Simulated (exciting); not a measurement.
The exciting input:

run_exciting.py:
```python
import subprocess
import xml.etree.ElementTree as ET
from ase.io import read
from ase.units import Bohr

atoms = read("RuAu.xyz")
rmt = {'Ru': 2.3, 'Au': 2.3}  # bohr
tasks = """
<groundstate do="fromscratch" ngridk="8 8 8" rgkmax="8" gmaxvr="14" lmaxapw="10" lmaxmat="10" lmaxvr="8" xctype="GGA_PBE_R" stype="Methfessel-Paxton 2" swidth="0.00499791" nempty="18" ValenceRelativity="iora*" epsengy="1e-05" epspot="1e-05" maxscl="60" outputlevel="normal"/>
<properties>
  <bandstructure>
    <plot1d>
      <path steps="120">
        <point coord="0 0 0" label="G"/>
        <point coord="0 0.5 0" label="X"/>
        <point coord="0.5 0.5 0" label="M"/>
        <point coord="0 0 0" label="G"/>
        <point coord="0.5 0.5 0.5" label="R"/>
        <point coord="0 0.5 0" label="X" breakafter="true"/>
        <point coord="0.5 0.5 0" label="M"/>
        <point coord="0.5 0.5 0.5" label="R"/>
      </path>
    </plot1d>
  </bandstructure>
  <dos nwdos="300" winddos="-0.6 0.5" inttype="tetra" ngrdos="100" nsmdos="2"/>
</properties>
"""

root = ET.Element("input")
ET.SubElement(root, "title").text = "RuAu"
structure = ET.SubElement(root, "structure", speciespath="./", tshift="false")
crystal = ET.SubElement(structure, "crystal", scale="1.0")
for vector in atoms.cell / Bohr:
    ET.SubElement(crystal, "basevect").text = " ".join(f"{x:.12f}" for x in vector)
symbols = atoms.get_chemical_symbols()
for element in dict.fromkeys(symbols):
    species = ET.SubElement(structure, "species", speciesfile=element + ".xml", rmt=str(rmt[element]))
    for symbol, position in zip(symbols, atoms.get_scaled_positions(wrap=False)):
        if symbol == element:
            ET.SubElement(species, "atom", coord=" ".join(f"{x:.12f}" for x in position))
root.extend(ET.fromstring("<tasks>" + tasks + "</tasks>"))
ET.indent(root)
ET.ElementTree(root).write("input.xml")
subprocess.run(["exciting_smp"], check=True)
```

RuAu.xyz:
```
2
Lattice="3.1648100000 0.0000000000 0.0000000000 0.0000000000 3.1648100000 0.0000000000 0.0000000000 0.0000000000 3.1648100000" Properties=species:S:1:pos:R:3 pbc="T T T"
Ru     0.0000000000      0.0000000000      0.0000000000
Au     1.5824050000      1.5824050000      1.5824050000
```

System: CsCl-type RuAu, space group Pm-3m, 2 atoms in the cell.

Level of theory: revPBE, all-electron LAPW+lo, shipped species files, valence relativity iora*, no spin polarisation, no spin-orbit coupling, 8×8×8 k mesh, Methfessel-Paxton smearing of 0.14 eV; code exciting sodium.

Predict the main features of the band structure and density of states. The path is Γ–X–M–Γ–R–X|M–R.

A metal: 4 bands cross the Fermi level along this path. Bands cross the Fermi level on every line of the path. At R the nearest levels lie 2.78 eV below and 0.49 eV above the Fermi level. The density of states at the Fermi level is about 2.9 per eV and cell (mean within 0.25 eV), or 1.5 per atom.

Spin-orbit coupling is left out, which matters for Au. With so many states at the Fermi level a magnetic or distorted state may lie lower. The cell was built by a generator and needn't be a form met in nature.

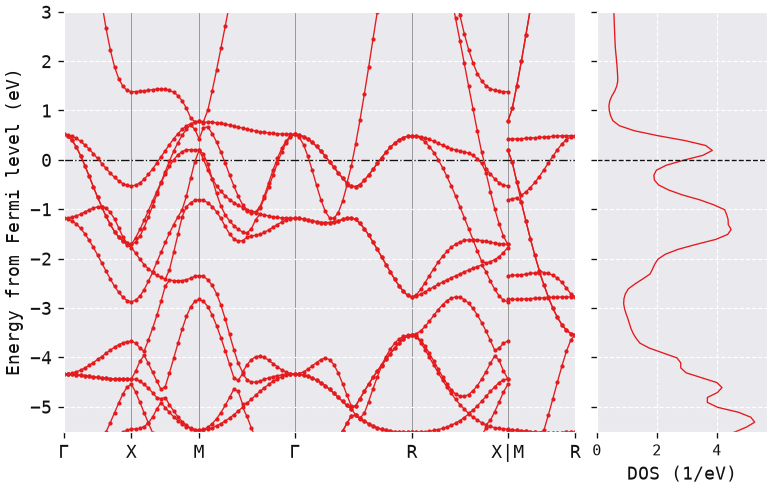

Band structure and density of states. Energies are counted from the Fermi level.

The revPBE band structure behind this (2 atoms in its input) needed 80 s of wall time on one thread of Arm Neoverse V1. The host was shared with other jobs, which can slow a run.
